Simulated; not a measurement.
# C2H7Al: molecular dynamics

The plan is to follow the molecule's vibrations and see whether its bonds hold. The start is relaxed first. Runs: 166 steps of 0.25 fs under a Langevin thermostat at 300 K; 166 steps of 0.5 fs under a Langevin thermostat at 2000 K; 166 steps of 0.5 fs under a Langevin thermostat at 300 K.

All numbers below are computed with an electronic-structure code (RHF/def2-SVP).

**1. The system as given**

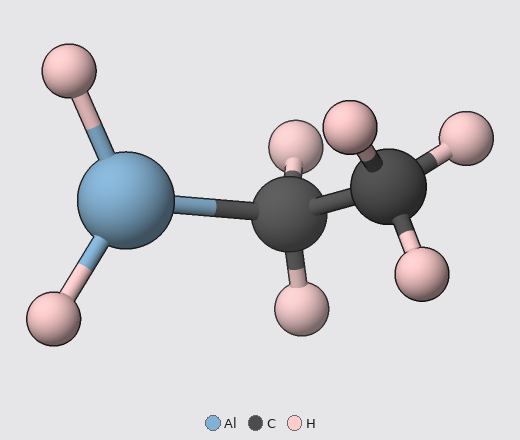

The starting structure, seen from a chosen angle (aluminium light blue, carbon dark grey, hydrogen pink).

Structure file:

```xyz
10

Al    0.0000    0.0000    0.0000
C     0.0000    0.0000    1.9700
H    -0.9996   -0.3092    2.3405
H     0.7676   -0.7111    2.3405
C     0.3177    1.3971    2.4774
H     0.9159    1.3257    3.4096
H     0.8975    1.9479    1.7076
H    -0.6280    1.9396    2.6859
H     1.3510    0.0000   -0.7800
H    -1.3510    0.0000   -0.7800
```

**2. Relaxing the start**

File input.yaml:

```yaml
crystal:
  periodic: [false, false, false]
  atoms:
    - { symbol: Al, position_ang: [0.0, 0.0, 0.0] }
    - { symbol: C, position_ang: [0.0, 0.0, 1.97] }
    - { symbol: H, position_ang: [-0.9996, -0.3092, 2.3405] }
    - { symbol: H, position_ang: [0.7676, -0.7111, 2.3405] }
    - { symbol: C, position_ang: [0.3177, 1.3971, 2.4774] }
    - { symbol: H, position_ang: [0.9159, 1.3257, 3.4096] }
    - { symbol: H, position_ang: [0.8975, 1.9479, 1.7076] }
    - { symbol: H, position_ang: [-0.628, 1.9396, 2.6859] }
    - { symbol: H, position_ang: [1.351, 0.0, -0.78] }
    - { symbol: H, position_ang: [-1.351, 0.0, -0.78] }
basis:
  gaussian: { orbitals: def2-SVP }
hamiltonian:
  xc: hf
relax:
  f_tol: 0.02
  max_steps: 40
output:
  orbitals: {}
```

Launch:

```bash
$ dft run input.yaml --threads 1 --pin off --max-ram 2048MiB --backend cpu --events-out ev --progress --plain --runs-dir out
```

What it wrote (excerpt; [...] marks lines left out):

```text
Warning: RAYON_NUM_THREADS=1 ignored (pool sized by the plan → 1); use --threads N
[...]
Functional definition: HF
[...]
883 factors; integrals over basis functions are off by at most 4.0e-4 eV
[...]
mean field -8750.30826600 eV, -321.5678976037 hartree, gradient 2.5e-5 eV, S^2 0.000000; 0 other end points of the search recorded, 0 dependent functions left out
[...]
reference -8750.30826600 eV, -321.5678976037 hartree; 16, 16 occupied and 65, 65 virtual orbitals, 883 factors
relax step   1: F+E_penalty+E_count = -8750.30826600 eV  Δ(F+E_penalty+E_count) = +0.000e0 eV  max|allowed force component| = 1.000e0 eV/Å  Δτ_max = 0.0000 Å  (24 SCF iters, accepted)
[...]
relax step   4: F+E_penalty+E_count = -8750.50332437 eV  Δ(F+E_penalty+E_count) = -3.252e-2 eV  max|allowed force component| = 1.154e-1 eV/Å  Δτ_max = 0.2000 Å  (26 SCF iters, accepted)
[...]
relax step   7: F+E_penalty+E_count = -8750.51358459 eV  Δ(F+E_penalty+E_count) = -1.714e-3 eV  max|allowed force component| = 1.713e-2 eV/Å  Δτ_max = 0.0525 Å  (21 SCF iters, accepted)
[...]
relax step  10: F+E_penalty+E_count = -8750.51892365 eV  Δ(F+E_penalty+E_count) = -2.631e-3 eV  max|allowed force component| = 1.420e-1 eV/Å  Δτ_max = 0.0532 Å  (21 SCF iters, accepted)
[...]
relax step  11: F+E_penalty+E_count = -8750.52604605 eV  Δ(F+E_penalty+E_count) = -7.122e-3 eV  max|allowed force component| = 7.567e-2 eV/Å  Δτ_max = 0.2000 Å  (21 SCF iters, accepted)
[...]
relax step  12: F+E_penalty+E_count = -8750.53286584 eV  Δ(F+E_penalty+E_count) = -6.820e-3 eV  max|allowed force component| = 3.326e-2 eV/Å  Δτ_max = 0.1526 Å  (21 SCF iters, accepted)
[...]
883 factors; integrals over basis functions are off by at most 4.2e-4 eV
mean field -8750.53397661 eV, -321.5761923154 hartree, gradient 6.2e-5 eV, S^2 0.000000; 0 other end points of the search recorded, 0 dependent functions left out
[...]
reference -8750.53397661 eV, -321.5761923154 hartree; 16, 16 occupied and 65, 65 virtual orbitals, 883 factors
```

**3. More of the same log: start relaxed**

Output, continued (excerpt; [...] marks lines left out):

```text
relax step  13: F+E_penalty+E_count = -8750.53397661 eV  Δ(F+E_penalty+E_count) = -1.111e-3 eV  max|allowed force component| = 1.719e-1 eV/Å  Δτ_max = 0.1952 Å  (21 SCF iters, accepted)
[...]
relax step  15: F+E_penalty+E_count = -8750.54033993 eV  Δ(F+E_penalty+E_count) = -4.253e-3 eV  max|allowed force component| = 4.637e-2 eV/Å  Δτ_max = 0.0939 Å  (21 SCF iters, accepted)
[...]
relax step  17: F+E_penalty+E_count = -8750.54273712 eV  Δ(F+E_penalty+E_count) = -1.141e-3 eV  max|allowed force component| = 5.988e-2 eV/Å  Δτ_max = 0.0267 Å  (21 SCF iters, accepted)
[...]
relax step  19: F+E_penalty+E_count = -8750.54461016 eV  Δ(F+E_penalty+E_count) = -6.333e-4 eV  max|allowed force component| = 4.157e-2 eV/Å  Δτ_max = 0.0860 Å  (21 SCF iters, accepted)
[...]
Atom 0 at    -0.138029    -0.014073    -0.055512 Å, force    -0.000694    -0.001892    -0.008704 eV/Å
Atom 1 at    -0.122281     0.118319     1.915355 Å, force     0.002327    -0.000152     0.010700 eV/Å
Atom 2 at    -1.162686     0.029016     2.256700 Å, force     0.003337     0.000261    -0.003528 eV/Å
Atom 3 at     0.360420    -0.791981     2.297062 Å, force    -0.002829     0.003744    -0.003080 eV/Å
Atom 4 at     0.529224     1.356761     2.545379 Å, force     0.003685     0.004159    -0.002348 eV/Å
Atom 5 at     0.487146     1.330775     3.637313 Å, force     0.000128     0.000673    -0.001348 eV/Å
Atom 6 at     1.581934     1.446399     2.265058 Å, force    -0.008098    -0.001097     0.001654 eV/Å
Atom 7 at     0.037443     2.279003     2.225432 Å, force     0.002815    -0.005787     0.001780 eV/Å
Atom 8 at     0.511788     1.106599    -0.969657 Å, force    -0.003183    -0.004559     0.003628 eV/Å
Atom 9 at    -0.813860    -1.270818    -0.745630 Å, force     0.002512     0.004651     0.001247 eV/Å
Dipole moment:    -0.004578    -0.001080     0.126779 e Å
```

Run time: 23 s. Hardware: 1 thread of Arm Neoverse V2, shared host; peak memory 0.14 GiB.

Relaxation path:

```tsv
step	energy from step 1 (eV)	largest force component (eV/Å)
1	0.0000	1.0003
2	-0.1297	0.5018
3	-0.1625	0.2647
4	-0.1951	0.1154
5	-0.2036	0.0368
6x	-0.1276	0.8558
7	-0.2053	0.0171
8	-0.2077	0.0517
9	-0.2080	0.1921
10	-0.2107	0.1420
11	-0.2178	0.0757
12	-0.2246	0.0333
13	-0.2257	0.1719
14	-0.2278	0.1515
15	-0.2321	0.0464
16	-0.2333	0.0899
17	-0.2345	0.0599
18	-0.2357	0.0098
19	-0.2363	0.0416
20	-0.2366	0.0427
21	-0.2369	0.0259
22	-0.2370	0.0107
```

Step 1 is the start. 1 step was tried and not accepted (6; marked x where the table lists them).

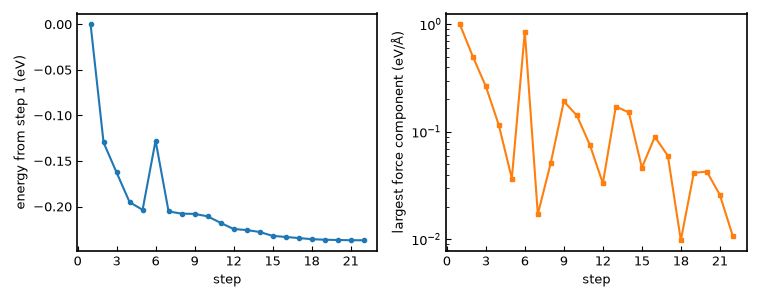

How energy and force went from step to step.

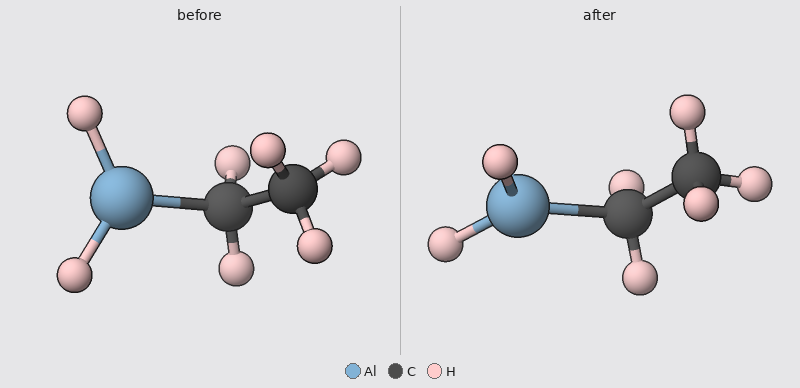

The structure before (left) and after (right), drawn at the same scale.

After: Bond lengths: Al1–C2 1.975 Å, C2–H3 1.099 Å, C2–H4 1.099 Å, C2–C5 1.535 Å, C5–H6 1.093 Å, C5–H7 1.093 Å, C5–H8 1.093 Å, Al1–H9 1.586 Å, Al1–H10 1.585 Å. Angles (14 of 15 angles, heavy atoms first): Al1–C2–C5 117.8°, Al1–C2–H3 107.3°, Al1–C2–H4 107.1°, H3–C2–C5 109.9°, H4–C2–C5 109.8°, C2–Al1–H9 121.6°, C2–Al1–H10 119.4°, C2–C5–H6 112.0°, C2–C5–H7 111.7°, C2–C5–H8 111.7°, H3–C2–H4 103.9°, H9–Al1–H10 119.0°, H6–C5–H7 107.2°, H6–C5–H8 107.2°.

**4. Run 1**

166 steps of 0.25 fs under a Langevin thermostat at 300 K, from the relaxed start.

File input.yaml:

```yaml
crystal:
  periodic: [false, false, false]
  atoms:
    - { symbol: Al, position_ang: [-0.138029, -0.014073, -0.055512] }
    - { symbol: C, position_ang: [-0.122281, 0.118319, 1.915355] }
    - { symbol: H, position_ang: [-1.162686, 0.029016, 2.2567] }
    - { symbol: H, position_ang: [0.36042, -0.791981, 2.297062] }
    - { symbol: C, position_ang: [0.529224, 1.356761, 2.545379] }
    - { symbol: H, position_ang: [0.487146, 1.330775, 3.637313] }
    - { symbol: H, position_ang: [1.581934, 1.446399, 2.265058] }
    - { symbol: H, position_ang: [0.037443, 2.279003, 2.225432] }
    - { symbol: H, position_ang: [0.511788, 1.106599, -0.969657] }
    - { symbol: H, position_ang: [-0.81386, -1.270818, -0.74563] }
basis:
  gaussian: { orbitals: def2-SVP }
hamiltonian:
  xc: hf
md:
  timestep: 0.25
  n_steps: 166
  ensemble: nvt_langevin
  temperature: 300.0
  initial_velocities: maxwell_boltzmann
  seed: 743168
  friction: 0.005
```

Launch:

```bash
$ dft run input.yaml --threads 1 --pin off --max-ram 2048MiB --backend cpu --events-out ev --progress --plain --runs-dir out
```

What it wrote (excerpt; [...] marks lines left out):

```text
Warning: RAYON_NUM_THREADS=1 ignored (pool sized by the plan → 1); use --threads N
[...]
Functional definition: HF
[...]
882 factors; integrals over basis functions are off by at most 4.2e-4 eV
[...]
mean field -8750.54522072 eV, -321.5766055290 hartree, gradient 1.7e-5 eV, S^2 0.000000; 0 other end points of the search recorded, 0 dependent functions left out
[...]
reference -8750.54522072 eV, -321.5766055290 hartree; 16, 16 occupied and 65, 65 virtual orbitals, 882 factors
md step     0: t =     0.00 fs  T =   270.0 K  F+E_penalty+E_count = -8750.54522072 eV  E_kin = 0.349002 eV  (27 SCF iters)
[...]
md step    20: t =     5.00 fs  T =   139.4 K  F+E_penalty+E_count = -8750.36154746 eV  E_kin = 0.180170 eV  (22 SCF iters)
[...]
md step    40: t =    10.00 fs  T =   149.3 K  F+E_penalty+E_count = -8750.37774311 eV  E_kin = 0.192963 eV  (22 SCF iters)
[...]
md step    60: t =    15.00 fs  T =   112.7 K  F+E_penalty+E_count = -8750.36549441 eV  E_kin = 0.145679 eV  (22 SCF iters)
[...]
md step    80: t =    20.00 fs  T =   129.0 K  F+E_penalty+E_count = -8750.39397067 eV  E_kin = 0.166810 eV  (22 SCF iters)
md step    81: t =    20.25 fs  T =   129.7 K  F+E_penalty+E_count = -8750.39390347 eV  E_kin = 0.167687 eV  (22 SCF iters)
md step    82: t =    20.50 fs  T =   126.3 K  F+E_penalty+E_count = -8750.39265544 eV  E_kin = 0.163207 eV  (22 SCF iters)
```

**5. The log goes on: dynamics from the start**

The log, continued (excerpt; [...] marks lines left out):

```text
md step    83: t =    20.75 fs  T =   123.9 K  F+E_penalty+E_count = -8750.39020003 eV  E_kin = 0.160162 eV  (23 SCF iters)
[...]
md step   104: t =    26.00 fs  T =   164.3 K  F+E_penalty+E_count = -8750.45469083 eV  E_kin = 0.212385 eV  (22 SCF iters)
[...]
md step   125: t =    31.25 fs  T =   112.8 K  F+E_penalty+E_count = -8750.35112394 eV  E_kin = 0.145856 eV  (22 SCF iters)
[...]
md step   146: t =    36.50 fs  T =   164.0 K  F+E_penalty+E_count = -8750.40267787 eV  E_kin = 0.212020 eV  (22 SCF iters)
[...]
md step   165: t =    41.25 fs  T =   181.9 K  F+E_penalty+E_count = -8750.41049283 eV  E_kin = 0.235146 eV  (22 SCF iters)
[...]
md step   166: t =    41.50 fs  T =   174.0 K  F+E_penalty+E_count = -8750.41036032 eV  E_kin = 0.224856 eV  (28 SCF iters)
Total energy: -8750.41036032 eV, -321.5716495008 hartree
Atom 0 at    -0.130429    -0.066259    -0.057190 Å, force     0.541807     0.491448     0.472921 eV/Å
Atom 1 at    -0.101217     0.130530     1.968482 Å, force    -0.298685     0.464925    -1.283884 eV/Å
Atom 2 at    -1.173200     0.086885     2.228488 Å, force     0.172023     0.060077     0.148695 eV/Å
Atom 3 at     0.324970    -0.784233     2.409975 Å, force     0.112395     0.412887     0.047615 eV/Å
Atom 4 at     0.516257     1.446848     2.514438 Å, force     0.832360    -1.065535     1.384456 eV/Å
Atom 5 at     0.384169     1.469275     3.611389 Å, force    -0.230138     0.280667    -0.356400 eV/Å
Atom 6 at     1.616652     1.493406     2.420897 Å, force    -0.404339    -0.176704    -0.429753 eV/Å
Atom 7 at     0.129485     2.371104     2.103340 Å, force    -0.363269     0.028704    -0.272630 eV/Å
Atom 8 at     0.295418     1.130417    -1.053264 Å, force    -0.172310    -0.178654     0.333142 eV/Å
Atom 9 at    -0.481568    -1.424792    -0.743280 Å, force    -0.189843    -0.317816    -0.044162 eV/Å
Dipole moment:    -0.057231     0.002226     0.144848 e Å
```

It took 2.5 min on 1 thread of Arm Neoverse V2, shared host; peak memory 0.13 GiB.

**6. The trajectory**

The trajectory, every 9 steps (energies from step 0):

```tsv
time (fs)	T (K)	potential energy change (meV/atom)
0.0	270	0.0
2.2	184	10.4
4.5	140	18.0
6.8	129	19.8
9.0	144	17.5
11.2	116	19.3
13.5	91	21.5
15.8	123	16.8
18.0	118	16.7
20.2	130	15.1
22.5	100	16.6
24.8	167	9.9
27.0	145	12.0
29.2	121	17.3
31.5	107	20.0
33.8	107	20.3
36.0	160	14.2
38.2	142	18.2
40.5	186	14.7
41.5	174	13.5
```

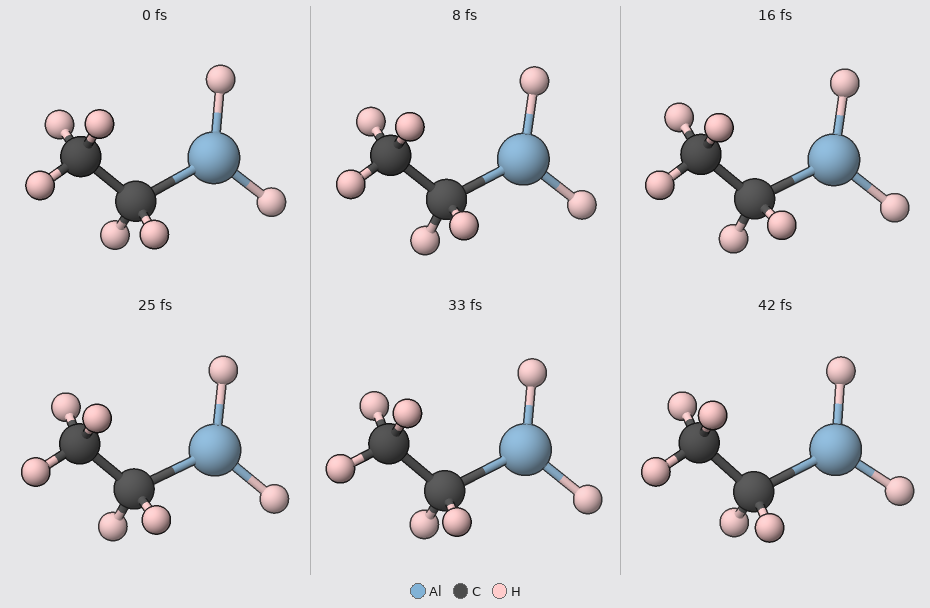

The system at six times, viewed from a chosen angle. Sticks join atoms within a bonding distance in each frame.

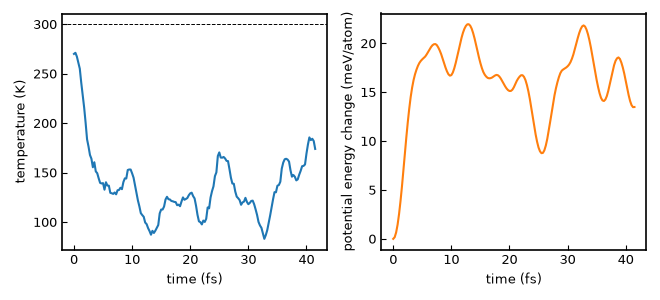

Traces against time; each panel has its own scale. The dashed line is the set temperature.

**7. Positions and forces**

Extended XYZ, with forces in eV/Å:

```xyz
10
time_fs=5.2 T=133 dE=0.1850
Al   -0.135   -0.027   -0.035    0.303    0.962   -0.896
C    -0.146    0.138    1.869    0.922    0.041    2.331
H    -1.136   -0.059    2.326    0.195    0.281   -0.381
H     0.454   -0.696    2.285   -0.298   -0.286   -0.493
C     0.536    1.374    2.538   -0.552   -0.441   -0.231
H     0.494    1.334    3.635   -0.297    0.096   -0.274
H     1.601    1.403    2.304    0.012    0.138   -0.283
H     0.061    2.283    2.172    0.189    0.342    0.274
H     0.466    1.083   -1.046   -0.056   -0.213    0.375
H    -0.761   -1.248   -0.686   -0.418   -0.920   -0.421
10
time_fs=10.5 T=137 dE=0.1744
Al   -0.131   -0.034   -0.026   -0.780   -0.817   -1.614
C    -0.147    0.160    1.864    1.454    0.197    1.360
H    -1.090   -0.070    2.340   -0.549    0.053    0.024
H     0.499   -0.677    2.183   -0.252   -0.314   -0.116
C     0.541    1.381    2.520   -0.617    0.298    0.168
H     0.408    1.360    3.611    0.245   -0.057   -0.225
H     1.613    1.395    2.300   -0.114    0.042    0.052
H     0.126    2.344    2.197    0.070   -0.159   -0.104
H     0.421    1.036   -1.042    0.167    0.120    0.028
H    -0.778   -1.395   -0.713    0.375    0.637    0.426
10
time_fs=15.5 T=116 dE=0.1706
Al   -0.133   -0.042   -0.030   -0.745   -0.755   -0.931
C    -0.130    0.176    1.887    0.008   -0.444   -0.140
H    -1.109   -0.029    2.344    0.182    0.003   -0.179
H     0.480   -0.733    2.090   -0.227    0.316    0.452
C     0.537    1.395    2.508    0.036    0.145    0.854
H     0.364    1.367    3.589    0.423    0.093    0.025
H     1.609    1.389    2.317    0.141    0.014    0.131
H     0.186    2.383    2.201   -0.313   -0.231   -0.418
H     0.407    1.017   -1.041    0.217    0.275   -0.169
H    -0.708   -1.439   -0.683    0.277    0.586    0.376
10
time_fs=20.8 T=124 dE=0.1550
Al   -0.141   -0.057   -0.040    0.377    1.298   -0.004
C    -0.116    0.185    1.913   -0.435   -0.566   -1.127
H    -1.106    0.002    2.332   -0.198    0.029    0.027
H     0.424   -0.748    2.109    0.283    0.034    0.633
C     0.533    1.406    2.511    0.605    0.316    0.832
H     0.401    1.400    3.599   -0.111    0.292   -0.032
H     1.621    1.385    2.381   -0.127    0.172   -0.281
H     0.154    2.365    2.116    0.102   -0.439    0.133
H     0.441    1.061   -1.048   -0.144   -0.247    0.204
H    -0.599   -1.395   -0.597   -0.352   -0.889   -0.385
10
time_fs=26.0 T=164 dE=0.0905
Al   -0.145   -0.061   -0.048    0.389    0.013    0.015
C    -0.117    0.175    1.915    0.032   -0.706    0.542
H    -1.129    0.021    2.335    0.184    0.137   -0.224
H     0.422   -0.737    2.256   -0.201    0.329   -0.091
C     0.538    1.422    2.534   -0.211   -0.651   -0.347
H     0.410    1.480    3.614   -0.295    0.108    0.068
H     1.612    1.393    2.380    0.269    0.233   -0.274
H     0.120    2.294    2.044    0.152    0.531    0.259
H     0.450    1.072   -1.024   -0.258   -0.258    0.117
H    -0.553   -1.510   -0.583   -0.062    0.264   -0.066
10
time_fs=31.0 T=118 dE=0.1888
Al   -0.146   -0.062   -0.058    0.220   -1.413    0.627
C    -0.119    0.147    1.921    0.523    0.841    0.833
H    -1.144    0.033    2.294   -0.089    0.040    0.036
H     0.428   -0.674    2.381   -0.098   -0.681   -0.240
C     0.542    1.424    2.548   -0.603    0.284   -1.413
H     0.364    1.573    3.619    0.171   -0.411   -0.100
H     1.622    1.435    2.322   -0.385    0.022    0.364
H     0.116    2.310    2.051    0.247    0.008    0.238
H     0.416    1.038   -0.987   -0.007    0.405   -0.443
H    -0.511   -1.584   -0.593    0.021    0.906    0.098
10
time_fs=36.2 T=163 dE=0.1410
Al   -0.143   -0.066   -0.060    0.814    0.330    0.949
C    -0.114    0.128    1.945    0.487    1.072   -0.019
H    -1.168    0.054    2.242    0.013    0.086    0.207
H     0.382   -0.718    2.435   -0.122   -0.208   -0.270
C     0.534    1.433    2.537   -1.105    0.331   -0.703
H     0.350    1.560    3.604    0.198   -0.309    0.151
H     1.594    1.509    2.337    0.483   -0.394    0.149
H     0.145    2.364    2.090   -0.227   -0.408   -0.072
H     0.380    1.084   -1.020   -0.203    0.033   -0.004
H    -0.461   -1.471   -0.605   -0.337   -0.533   -0.389
10
time_fs=41.5 T=174 dE=0.1349
Al   -0.130   -0.066   -0.057    0.542    0.491    0.473
C    -0.101    0.131    1.968   -0.299    0.465   -1.284
H    -1.173    0.087    2.228    0.172    0.060    0.149
H     0.325   -0.784    2.410    0.112    0.413    0.048
C     0.516    1.447    2.514    0.832   -1.065    1.385
H     0.384    1.469    3.611   -0.230    0.281   -0.356
H     1.617    1.493    2.421   -0.404   -0.177   -0.430
H     0.130    2.371    2.103   -0.363    0.029   -0.273
H     0.295    1.130   -1.053   -0.172   -0.179    0.333
H    -0.482   -1.425   -0.743   -0.190   -0.318   -0.044
```

Reading of run 1. Against a set 300 K the second half averages 135 K with a spread of 26 K; 16 meV/atom has gone into potential energy, and a thermostat that acts over some 200 fs has not made it up in 42 fs. No bond forms or breaks.

**8. Run 2**

166 steps of 0.5 fs under a Langevin thermostat at 2000 K, starting from the last frame of an earlier run, with new velocities. H is given a mass of 10 u.

File input.yaml:

```yaml
crystal:
  periodic: [false, false, false]
  atoms:
    - { symbol: Al, position_ang: [-0.130429, -0.066259, -0.05719] }
    - { symbol: C, position_ang: [-0.101217, 0.13053, 1.968482] }
    - { symbol: H, position_ang: [-1.1732, 0.086885, 2.228488] }
    - { symbol: H, position_ang: [0.32497, -0.784233, 2.409975] }
    - { symbol: C, position_ang: [0.516257, 1.446848, 2.514438] }
    - { symbol: H, position_ang: [0.384169, 1.469275, 3.611389] }
    - { symbol: H, position_ang: [1.616652, 1.493406, 2.420897] }
    - { symbol: H, position_ang: [0.129485, 2.371104, 2.10334] }
    - { symbol: H, position_ang: [0.295418, 1.130417, -1.053264] }
    - { symbol: H, position_ang: [-0.481568, -1.424792, -0.74328] }
basis:
  gaussian: { orbitals: def2-SVP }
hamiltonian:
  xc: hf
md:
  timestep: 0.5
  n_steps: 166
  ensemble: nvt_langevin
  temperature: 2000.0
  initial_velocities: maxwell_boltzmann
  seed: 165427
  friction: 0.05
  masses: [{ species: H, mass: 10.0 }]
```

Launch:

```bash
$ dft run input.yaml --threads 1 --pin off --max-ram 2048MiB --backend cpu --events-out ev --progress --plain --runs-dir out
```

What it wrote (excerpt; [...] marks lines left out):

```text
Warning: RAYON_NUM_THREADS=1 ignored (pool sized by the plan → 1); use --threads N
[...]
Functional definition: HF
[...]
883 factors; integrals over basis functions are off by at most 4.2e-4 eV
[...]
mean field -8750.41036187 eV, -321.5716495574 hartree, gradient 1.8e-5 eV, S^2 0.000000; 0 other end points of the search recorded, 0 dependent functions left out
[...]
reference -8750.41036187 eV, -321.5716495574 hartree; 16, 16 occupied and 65, 65 virtual orbitals, 883 factors
md step     0: t =     0.00 fs  T =  1800.0 K  F+E_penalty+E_count = -8750.41036187 eV  E_kin = 2.326680 eV  (27 SCF iters)
[...]
md step    20: t =    10.00 fs  T =  1389.0 K  F+E_penalty+E_count = -8749.65270005 eV  E_kin = 1.795469 eV  (22 SCF iters)
[...]
md step    40: t =    20.00 fs  T =  1662.8 K  F+E_penalty+E_count = -8749.37598347 eV  E_kin = 2.149383 eV  (22 SCF iters)
[...]
md step    60: t =    30.00 fs  T =  1749.2 K  F+E_penalty+E_count = -8749.30588119 eV  E_kin = 2.260997 eV  (22 SCF iters)
[...]
md step    80: t =    40.00 fs  T =  1789.2 K  F+E_penalty+E_count = -8749.08548462 eV  E_kin = 2.312776 eV  (21 SCF iters)
md step    81: t =    40.50 fs  T =  1661.0 K  F+E_penalty+E_count = -8749.01681343 eV  E_kin = 2.146996 eV  (21 SCF iters)
md step    82: t =    41.00 fs  T =  1610.8 K  F+E_penalty+E_count = -8748.95416159 eV  E_kin = 2.082073 eV  (21 SCF iters)
```

(Continued in part 2 of 2.)
